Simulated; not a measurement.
**Cu-Rh-Cu stack of (111) layers: electron–phonon coupling and resistivity**

Aim: how strongly do electrons couple to phonons in Cu-Rh-Cu stack of (111) layers, and what resistivity does that give?

Main program and level: unnamed code; DFT LDA, scalar-relativistic, plane waves, PAW; PAW set soft_1.

## (1) Set-up

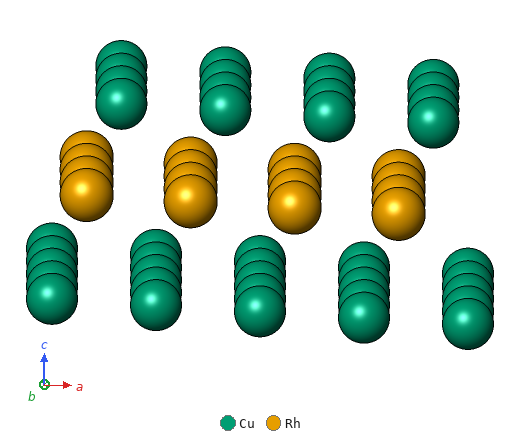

The cell as given, nearly edge on (copper teal, rhodium orange). 4×4×1 cells are drawn. Some periodic images of atoms are drawn too.

The cell holds 3 atoms: 2 Cu and 1 Rh. Cell: a = 2.687 Å, b = 2.687 Å, c = 15.388 Å, α = 90.0°, β = 90.0°, γ = 120.0°. Vacuum lies along c.

## (2) Quick single point

One cheap point first: pressure, gap and cost.

Contents of input.yaml:

```yaml
crystal:
  lattice:
    - [2.68701, 0.0, 0.0]
    - [-1.3435, 2.32702, 0.0]
    - [0.0, 0.0, 15.38786]
  atoms:
    - { symbol: Cu, position: [0.0, 0.0, 0.35742457] }
    - { symbol: Rh, position: [0.33333333, 0.66666667, 0.5] }
    - { symbol: Cu, position: [0.66666667, 0.33333333, 0.64257543] }
  periodic: [true, true, false]
kpoints:
  mp_grid: { grid: [9, 9, 1] }
hamiltonian:
  xc: lda
  pseudopotentials: { kind: paw, paw: { folder: soft_1 }, xc_functional: pbe }
scf:
  occupations: { method: gaussian, width: 0.1 }
output:
  forces: true
  stress: true
  eigenvalues: true
```

The run is started by

```console
$ dft run input.yaml --threads 4 --pin off --max-ram 12288MiB --backend cpu --events-out ev --progress --plain --runs-dir out
```

Numbers of over 12 decimals in the logs are rounded to 6 here.

The program printed:

```text
[the first part of the log is left out]
Entropy (-TS):   -0.019821 eV (-6.607 meV/atom)
Fermi energy:    -5.391072 eV
--- Per-component energies (eV) ---
  E_band       = -2065.224593
  E_kinetic    = 1055.868478
  E_local      = -274192.391429  (includes V_loc(G=0)·N_el)
  E_nonlocal   = 2101.434426
  E_hartree    = 135591.813589
  E_xc         = -332.868943
  E_vxc        = -424.142275  (∫ρ·V_xc dr)
  E_paw        = -6978.272147  (= ΣΔE_a)
  E_vpaw       = -1789.622750  (= ΣTr[D̂ρ^β])
  E_aug_tail   = 0.001985  (compensation charges beyond the density's cutoff)
  E_ewald      = 123364.874953
  E_core_change = 1.521804  (= ΣΔE_core)
  E_smearing   = -0.019821  (= −TS)
  E_closure    = -0.000000  (closes the sum)
  Σ components = -19388.037107   (vs F -19388.037107, Δ=0.00e0)
--- Forces (eV/Å), atoms counted from 1 ---
  atom   1  Cu     0.00000000     0.00000000     0.78133066
  atom   2  Rh    -0.00000000    -0.00000000     0.00000000
  atom   3  Cu    -0.00000000    -0.00000000    -0.78133066
  max |Σ_I F_I| component: 9.25e-18 eV/Å
--- 2D stress c σ (N/m, compression-positive) ---
      -16.464584       0.000000       0.000000
        0.000000     -16.464584       0.000000
        0.000000       0.000000       0.000000
  P = ½ c Tr σ = -16.4646 N/m
--- Band table (eV; the first three rows and the last of 12) ---
  k-point 0: bands = ["-116.2805", "-116.2805", "-83.4727", "-74.0973", "-74.0973", "-74.0973", "-74.0973", "-74.0667", "-74.0665", "-51.2311", "-51.2311", "-51.1496", "-12.5279", "-10.9660", "-10.2864", "-7.8346", "-7.8346", "-7.6931", "-7.5840", "-7.4947", "-7.4947", "-7.4273", "-7.4273", "-6.7803", "-6.7803", "-6.6962", "-6.6962", "-6.0101", "-5.2274", "-5.2274", "-4.5895", "-0.4083", "-0.1442"]
  k-point 1: bands = ["-116.2800", "-116.2799", "-83.4638", "-74.1028", "-74.1027", "-74.0987", "-74.0987", "-74.0661", "-74.0660", "-51.2991", "-51.2473", "-51.1401", "-12.1355", "-10.6722", "-9.9562", "-8.1162", "-7.7452", "-7.6849", "-7.5638", "-7.4760", "-7.4369", "-7.3981", "-7.3175", "-7.0694", "-6.8665", "-6.8384", "-6.6527", "-5.8125", "-5.4612", "-5.2739", "-3.5131", "-0.0972", "0.2202"]
  k-point 2: bands = ["-116.2786", "-116.2785", "-83.4409", "-74.1164", "-74.1164", "-74.1023", "-74.1022", "-74.0646", "-74.0644", "-51.4695", "-51.2882", "-51.1160", "-11.1137", "-9.9892", "-9.4125", "-8.3225", "-8.1251", "-7.6949", "-7.5880", "-7.4455", "-7.2933", "-7.2267", "-7.0623", "-7.0286", "-6.9467", "-6.9047", "-6.2849", "-5.9724", "-5.3876", "-4.4374", "-1.9023", "0.8252", "1.2965"]
  k-point 11: bands = ["-116.2752", "-116.2752", "-83.3857", "-74.1300", "-74.1300", "-74.1299", "-74.1299", "-74.0608", "-74.0608", "-51.6304", "-51.6304", "-51.0578", "-8.8831", "-8.8831", "-8.5537", "-8.5233", "-8.5233", "-7.6987", "-7.5173", "-7.5173", "-7.4836", "-7.4583", "-6.7457", "-6.7457", "-6.3550", "-6.3550", "-5.4961", "-0.5019", "-0.3963", "-0.3963", "-0.1117", "0.9263", "0.9263"]
```

It took 3.2 s on 4 threads of Arm Neoverse V1, shared host; peak memory 0.51 GiB.

This step gave:

* metallic on mesh: yes
* gap on the k-mesh: 0 eV

## (3) Rough relaxation

Large forces or a large pressure at the start call for a first relaxation with loose thresholds.

input.yaml, as its differences from that of step 2:

```diff
@@ -21 +21,6 @@
   eigenvalues: true
+relax:
+  adjacent_minimum: "off"
+  f_tol: 0.05
+  max_steps: 80
+  cell: { stress_2d_tol: 0.02 }
```

The program printed:

```text
Warning: crystal.periodic: the lattice vector that does not repeat stood 0.000° off the slab's normal, 15.388 Å along it as the deck builds it. The run solves the slab on a vector along the normal, 32.576 Å long, with every atom where it was (on the deck's vector they left 11.00 Å outside them, and the widest stretch free of ions among them is 2.19 Å). A fractional position that the run reports is one of the run's ce [...]
[...]
crystal.periodic: the lattice vector that does not repeat stood 0.000° off the slab's normal, 15.388 Å along it as the deck builds it. The run solves the slab on a vector along the normal, 32.576 Å long, with every atom where it was (on the deck's vector they left 11.00 Å outside them, and the widest stretch free of ions among them is 2.19 Å). A fractional position that the run reports is one of the run's cell, which [...]
[...]
Crystal: 3 atoms, lattice volume = 203.687 Å³
Basis set: ecut = 420 eV, 4027 PW (Γ)
Bands: 33, of which v1, the nominal top of the filled ones, is band 28 counted from 1 (27 counted from 0)
Symmetry: 12 space group operations
[...]
k-points: 12 of 81
[...]
SCF iter   1: F=—  HF=-19391.161518 eV  |F-HF|=—  |Δ(HF+E_count)|=         —  Δρ=1.41e-1  dr2=3.64e1  ethr=3.10e-3  ⟨swp⟩=14.2  Hψ=2841  notcnv=0
[...]
SCF iter  16: F=-19388.037107 eV  HF=-19388.037107 eV  |F-HF|=1.73e-9  |Δ(HF+E_count)|=   4.95e-9  Δρ=1.25e-6  dr2=2.50e-9  ethr=1.82e-10  ⟨swp⟩=14.6  Hψ=2064  notcnv=0
SCF 1 converged in 16 iterations: F = -19388.037107 eV  dr2 = 2.50e-9
[...]
relax step   1: F+E_penalty+E_count = -19388.03710673 eV  Δ(F+E_penalty+E_count) = +0.000e0 eV  max|allowed force component| = 7.813e-1 eV/Å  Δτ_max = 0.0000 Å  P = -16.465 N/m  Ω = 203.687 Å³  fix = [c, alpha, beta]  reactions: c +0.000 N/m  (16 SCF iters, dr2 threshold 1.00e-7 eV, accepted)
Crystal: 3 atoms, lattice volume = 184.314 Å³
Basis set: ecut = 420 eV, 3703 PW (Γ)
[...]
iter 1 solved again at ethr=2.00e-3 eV; its pass at ethr=3.10e-3 eV (dr2=1.10e0 eV) is discarded
[...]
SCF iter  11: F=-19388.479745 eV  HF=-19388.479745 eV  |F-HF|=2.56e-7  |Δ(HF+E_count)|=   2.47e-7  Δρ=5.34e-6  dr2=2.82e-7  ethr=5.45e-10  ⟨swp⟩=17.8  Hψ=2793  notcnv=0
SCF 2 converged in 11 iterations: F = -19388.479745 eV  dr2 = 2.82e-7
relax step   2: F+E_penalty+E_count = -19388.47974511 eV  Δ(F+E_penalty+E_count) = -4.426e-1 eV  max|allowed force component| = 2.919e-1 eV/Å  Δτ_max = 0.1081 Å  P = -1.715 N/m  Ω = 184.314 Å³  energy of the carried Pulay correction = +2.097e-3 eV  fix = [c, alpha, beta]  reactions: c -0.000 N/m  (11 SCF iters, dr2 threshold 3.00e-7 eV, accepted)
Crystal: 3 atoms, lattice volume = 180.771 Å³
Basis set: ecut = 420 eV, 3571 PW (Γ)
[...]
SCF iter   9: F=-19388.504305 eV  HF=-19388.504305 eV  |F-HF|=3.59e-8  |Δ(HF+E_count)|=   1.34e-7  Δρ=8.05e-6  dr2=6.34e-8  ethr=5.45e-10  ⟨swp⟩=10.9  Hψ=2143  notcnv=0
SCF 3 converged in 9 iterations: F = -19388.504305 eV  dr2 = 6.34e-8
relax step   3: F+E_penalty+E_count = -19388.50430485 eV  Δ(F+E_penalty+E_count) = -2.456e-2 eV  max|allowed force component| = 7.305e-2 eV/Å  Δτ_max = 0.0501 Å  P = +0.021 N/m  Ω = 180.771 Å³  energy of the carried Pulay correction = +2.504e-3 eV  fix = [c, alpha, beta]  reactions: c +0.000 N/m  (9 SCF iters, dr2 threshold 3.00e-7 eV, accepted)
[...]
relax step   4: F+E_penalty+E_count = -19388.50533062 eV  Δ(F+E_penalty+E_count) = -1.026e-3 eV  max|allowed force component| = 2.744e-3 eV/Å  Δτ_max = 0.0139 Å  P = -0.083 N/m  Ω = 180.448 Å³  energy of the carried Pulay correction = +2.541e-3 eV  fix = [c, alpha, beta]  reactions: c -0.000 N/m  (7 SCF iters, dr2 threshold 3.00e-7 eV, accepted)
[...]
relax step   5: F+E_penalty+E_count = -19388.50534687 eV  Δ(F+E_penalty+E_count) = -1.625e-5 eV  max|allowed force component| = 2.842e-4 eV/Å  Δτ_max = 0.0001 Å  P = +0.007 N/m  Ω = 180.363 Å³  energy of the carried Pulay correction = +2.551e-3 eV  fix = [c, alpha, beta]  reactions: c +0.000 N/m  (6 SCF iters, dr2 threshold 8.40e-9 eV, accepted)
[...]
SCF iter   1: F=—  HF=-19388.502903 eV  |F-HF|=—  |Δ(HF+E_count)|=         —  Δρ=1.08e-4  dr2=2.63e-6  ethr=3.56e-6  ⟨swp⟩=5.2  Hψ=4355  notcnv=0
eigensolver tolerance schedule: the retry pair's looser diagonalisation over-reported the residual by 741.70 of it (diagonalisation noise at 5.75 of the residual, at the tolerance the schedule requests for it); recorded, not acted on — ethr = c·dr2/N_el stays at c = 1.0e-1
[...]
SCF iter   2: F=—  HF=-19388.502827 eV  |F-HF|=—  |Δ(HF+E_count)|=   7.62e-5  Δρ=3.70e-4  dr2=1.66e-4  ethr=4.79e-9  ⟨swp⟩=5.2  Hψ=1375  notcnv=0
[...]
SCF iter  10: F=-19388.502799 eV  HF=-19388.502799 eV  |F-HF|=5.82e-11  |Δ(HF+E_count)|=  4.37e-11  Δρ=3.15e-8  dr2=1.21e-12  ethr=1.00e-12  ⟨swp⟩=15.0  Hψ=3119  notcnv=0
SCF 6 converged in 10 iterations: F = -19388.502799 eV  dr2 = 1.21e-12
relax step   6: F+E_penalty+E_count = -19388.50279926 eV  Δ(F+E_penalty+E_count) = +2.548e-3 eV  max|allowed force component| = 5.406e-4 eV/Å  Δτ_max = 0.0000 Å  P = +0.002 N/m  Ω = 180.363 Å³  fix = [c, alpha, beta]  reactions: c +0.000 N/m  stress off target by 1.54e-3 N/m on what of the cell is left free  SCF on the basis re-selected at this cell (its energy is not comparable with the rows above)  (10 SCF iters)
basis re-selected at this cell: Δ(F+E_penalty+E_count) = +2.548e-3 eV, ΔP = -0.006 N/m vs the last step (what re-selecting the basis moved, of the pressure what is left beyond the Pulay correction that the steps carried, after the strain that the cell walked since its last selection, with what the two solves' SCF thresholds leave and, on support functions, any second-order correction that the steps lacked; it is no m [...]
SCF converged after 10 iterations
Free energy (F): -19388.502799 eV
[...]
Internal energy: -19388.494319 eV  (E = F + TS)
E sigma→0 (E₀):  -19388.498559 eV
Entropy (-TS):   -0.008481 eV (-2.827 meV/atom)
Fermi energy:    -5.483434 eV
[...]
--- Forces (eV/Å), atoms counted from 1 ---
  atom   1  Cu     0.00000000    -0.00000000    -0.00054055
  atom   2  Rh    -0.00000000     0.00000000     0.00000000
  atom   3  Cu    -0.00000000     0.00000000     0.00054055
  max |Σ_I F_I| component: 1.85e-17 eV/Å
--- 2D stress c σ (N/m, compression-positive) ---
        0.001536       0.000000       0.000000
        0.000000       0.001536       0.000000
        0.000000       0.000000       0.000000
  P = ½ c Tr σ = 0.0015 N/m
--- Band table (eV; the first three rows and the last of 12) ---
  k-point 0: bands = [... 24 lower, -7.0655, -7.0189, -7.0189, -6.5129, -5.2509, -5.2509, -5.1756, -0.4379, ... 1 higher]
  k-point 1: bands = [... 24 lower, -7.2829, -7.1445, -6.9895, -6.1345, -5.7972, -5.3210, -3.7247, -0.0856, ... 1 higher]
  k-point 2: bands = [... 24 lower, -7.4143, -7.2347, -6.6399, -6.2978, -5.4887, -4.6203, -1.9383, 0.9534, ... 1 higher]
  k-point 11: bands = [... 24 lower, -6.6642, -6.6642, -5.6340, -0.0641, 0.1531, 0.1531, 0.5174, 1.9230, ... 1 higher]
--- Relaxed structure (5 steps of the walk, 5 accepted, 1 SCFs on fresh bases) ---
  F+E_penalty+E_count = -19388.50279926 eV   max|allowed force component| = 5.406e-4 eV/Å   (the final SCF, on the basis selected at the relaxed cell)
  cell:  # Å, volume = 180.3633 Å³
    - [2.528493, -2.7164503363150543e-6, 0]
    - [-1.264244, 2.189741, 0]
    - [0, 0, 32.575723]
  atoms:
    - { symbol: Cu, position: [0, 0, 0.170196] }
    - { symbol: Rh, position: [0.333333, 0.666667, 0.236186] }
    - { symbol: Cu, position: [0.666667, 0.333333, 0.302176] }
```

Run time: 13 s. Hardware: 4 threads; peak memory 0.51 GiB; 45 s of CPU time.

Relaxation path:

| step | energy less that of the first step (eV) | largest force component (eV/Å) | volume (Å³) |
| --- | --- | --- | --- |
| 1 | 0.0000 | 0.7813 | 203.69 |
| 2 | -0.4426 | 0.2919 | 184.31 |
| 3 | -0.4672 | 0.0731 | 180.77 |
| 4 | -0.4682 | 0.0027 | 180.45 |
| 5 | -0.4682 | 0.0003 | 180.36 |
| 6* | -0.4657 | 0.0005 | 180.36 |

Relaxation steps marked * repeat the geometry before them on a plane-wave basis chosen anew for their cell, so energy and pressure can jump there.

The run keeps the 12 symmetry operations that it works with, so distortions that break them were not tested.

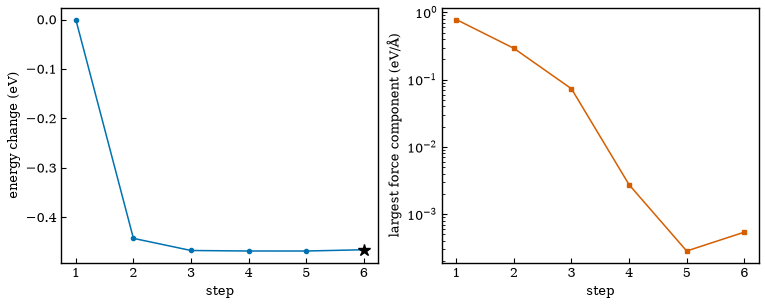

Energy and largest force along the relaxation. Stars mark steps on a basis chosen anew.

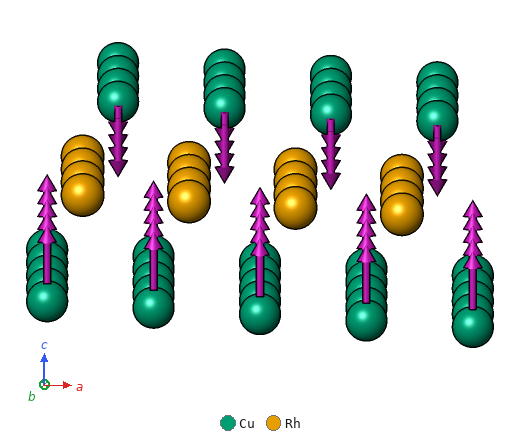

Displacements in the relaxation, exaggerated, measured against the changing cell; the longest in the cell stands for 0.04 Å. 4×4×1 cells are drawn. Some periodic images of atoms are drawn too.

| cell as run | before | after | change |
| --- | --- | --- | --- |
| a (Å) | 2.687 | 2.528 | -5.9 % |
| b (Å) | 2.687 | 2.528 | -5.9 % |

The atoms that moved most (Å, along periodic axes as changes of fractional coordinates times the final cell, across vacuum about the mean position):

```csv
atom,dx,dy,dz,length
Cu3,0.000,0.000,-0.044,0.044
Cu1,0.000,0.000,0.044,0.044
```

Final coordinates:

```cif
data_structure
_symmetry_space_group_name_H-M 'P 1'
_symmetry_Int_Tables_number 1
_cell_length_a 2.5285
_cell_length_b 2.5285
_cell_length_c 32.5757
_cell_angle_alpha 90.000
_cell_angle_beta 90.000
_cell_angle_gamma 120.000
_cell_volume 180.36
loop_
_atom_site_label
_atom_site_type_symbol
_atom_site_fract_x
_atom_site_fract_y
_atom_site_fract_z
_atom_site_occupancy
Cu1 Cu 0.00000 0.00000 0.17020 1
Rh2 Rh 0.33333 0.66667 0.23619 1
Cu3 Cu 0.66667 0.33333 0.30218 1
```

The relaxation ends with a largest force component of 5.4e-4 eV/Å.

## (4) Relaxation

The structure is brought to rest under this functional.

input.yaml, the sections that differ from step 3:

```yaml
crystal:
  lattice:
    - [2.528493118, -2.7165e-06, 0.0]
    - [-1.2642442065, 2.1897406317, 0.0]
    - [0.0, 0.0, 32.5757230251]
  atoms:
    - { symbol: Cu, position: [0.0, 0.0, 0.1701960511] }
    - { symbol: Rh, position: [0.3333333333, 0.6666666667, 0.2361860086] }
    - { symbol: Cu, position: [0.6666666667, 0.3333333333, 0.3021759662] }
  periodic: [true, true, false]
kpoints:
  mp_grid: { grid: [15, 15, 1] }
relax:
  adjacent_minimum: "off"
  f_tol: 0.005
  max_steps: 80
  cell: { stress_2d_tol: 0.02 }
# hamiltonian, scf, output: as in step 3
```

The program printed:

```text
[the first part of the log is left out]
  E_paw        = -6976.843068  (= ΣΔE_a)
  E_vpaw       = -1787.154793  (= ΣTr[D̂ρ^β])
  E_aug_tail   = 0.001779  (compensation charges beyond the density's cutoff)
  E_ewald      = 140587.305639
  E_core_change = 1.521804  (= ΣΔE_core)
  E_smearing   = -0.010253  (= −TS)
  E_closure    = 0.000000  (closes the sum)
  Σ components = -19388.484996   (vs F -19388.484996, Δ=0.00e0)
--- Forces (eV/Å), atoms counted from 1 ---
  atom   1  Cu     0.00000000     0.00000000     0.00001902
[...]
0.000000      -0.000000      -0.000000
  P = ½ c Tr σ = -0.0001 N/m
--- Band table (eV; the first three rows and the last of 27) ---
[...]
--- Relaxed structure (5 steps of the walk, 5 accepted, 1 SCFs on fresh bases) ---
[...]
cell:  # Å, volume = 181.5031 Å³
    - [2.536470, -2.7250361464484457e-6, 0]
    - [-1.268233, 2.196649, 0]
    - [0, 0, 32.5757230251]
  atoms:
    - { symbol: Cu, position: [2.8812121120948037e-19, 5.762434947015186e-19, 0.170800] }
    - { symbol: Rh, position: [0.333333, 0.666667, 0.236186] }
    - { symbol: Cu, position: [0.666667, 0.333333, 0.301572] }
```

Run time: 21 s. Hardware: 4 threads; peak memory 0.56 GiB; 77 s of CPU time.

Step by step:

```
step  energy less that of the first step (eV)  largest force component (eV/Å)  volume (Å³)
   1                                   0.0000                          0.0816       180.36
   2                                  -0.0016                          0.0303       180.86
   3                                  -0.0020                          0.0043       181.62
   4                                  -0.0020                          0.0029       181.49
   5                                  -0.0020                          0.0000       181.50
   6                                  -0.0022                          0.0000       181.50
```

The log counts 1 steps on a newly chosen plane-wave basis, not all of them marked here; energy and pressure can jump at such steps.

| cell as run | before | after | change |
| --- | --- | --- | --- |
| a (Å) | 2.528 | 2.536 | +0.3 % |
| b (Å) | 2.528 | 2.536 | +0.3 % |

The atoms that moved most (Å, along periodic axes as changes of fractional coordinates times the final cell, across vacuum about the mean position):

```csv
atom,dx,dy,dz,length
Cu3,0.000,0.000,-0.020,0.020
Cu1,0.000,0.000,0.020,0.020
```

Final coordinates:

```xyz
3
Lattice="2.5365 0.0000 0.0000 -1.2682 2.1966 0.0000 0.0000 0.0000 32.5757" Properties=species:S:1:pos:R:3
Cu    0.0000    0.0000    5.5639
Rh    0.0000    1.4644    7.6939
Cu    1.2682    0.7322    9.8239
```

The relaxation ends with a largest force component of 1.9e-5 eV/Å.

## (5) Relaxing tightly for phonons

No force is left; the cell is relaxed once more with another smearing and tight thresholds.

input.yaml, the sections that differ from step 4:

```yaml
crystal:
  lattice:
    - [2.5364697564, -2.725e-06, 0.0]
    - [-1.2682325182, 2.1966486075, 0.0]
    - [0.0, 0.0, 32.5757230251]
  atoms:
    - { symbol: Cu, position: [0.0, 0.0, 0.1708003541] }
    - { symbol: Rh, position: [0.3333333333, 0.6666666667, 0.2361860086] }
    - { symbol: Cu, position: [0.6666666667, 0.3333333333, 0.3015716631] }
  periodic: [true, true, false]
kpoints:
  mp_grid: { grid: [12, 12, 1] }
scf:
  occupations: { method: methfessel_paxton, width: 0.2 }
relax:
  adjacent_minimum: "off"
  f_tol: 0.001
  max_steps: 60
  cell: { stress_2d_tol: 0.002 }
# hamiltonian, output: as in step 4
```

The program printed:

```text
[the first part of the log is left out]
  E_paw        = -6977.055745  (= ΣΔE_a)
  E_vpaw       = -1787.539777  (= ΣTr[D̂ρ^β])
  E_aug_tail   = 0.001774  (compensation charges beyond the density's cutoff)
  E_ewald      = 140760.036847
  E_core_change = 1.521804  (= ΣΔE_core)
  E_smearing   = 0.012253  (= −TS)
  E_closure    = -0.000000  (closes the sum)
  Σ components = -19388.484342   (vs F -19388.484342, Δ=0.00e0)
--- Forces (eV/Å), atoms counted from 1 ---
  atom   1  Cu    -0.00000000    -0.00000000    -0.00001633
[...]
0.000000       0.000404       0.000000
       -0.000000       0.000000       0.000000
  P = ½ c Tr σ = 0.0004 N/m
--- Band table (eV; the first three rows and the last of 19) ---
[...]
--- Relaxed structure (5 steps of the walk, 5 accepted, 1 SCFs on fresh bases) ---
[...]
cell:  # Å, volume = 181.1592 Å³
    - [2.534066, -2.7224640029565626e-6, 0]
    - [-1.267031, 2.194567, 0]
    - [0, 0, 32.5757230251]
  atoms:
    - { symbol: Cu, position: [0, 0, 0.170654] }
    - { symbol: Rh, position: [0.333333, 0.666667, 0.236186] }
    - { symbol: Cu, position: [0.666667, 0.333333, 0.301718] }
```

Wall time 16 s (4 threads); peak memory 0.53 GiB; 57 s of CPU time.

Little changed from the start: no atom moved by 0.005 Å and no cell edge by 0.1 %.

(Part 1 of 4 ends here.)

[Logs are printed without paths, hosts, clocks, repeated set-up lines and the standing remarks that a program may print on its own settings, such as how far it seeks lower states.]

[Hosts, paths, dates, database ids (printed as entryN), source tags and the programs' standing remarks are cut or masked in the printed files.]
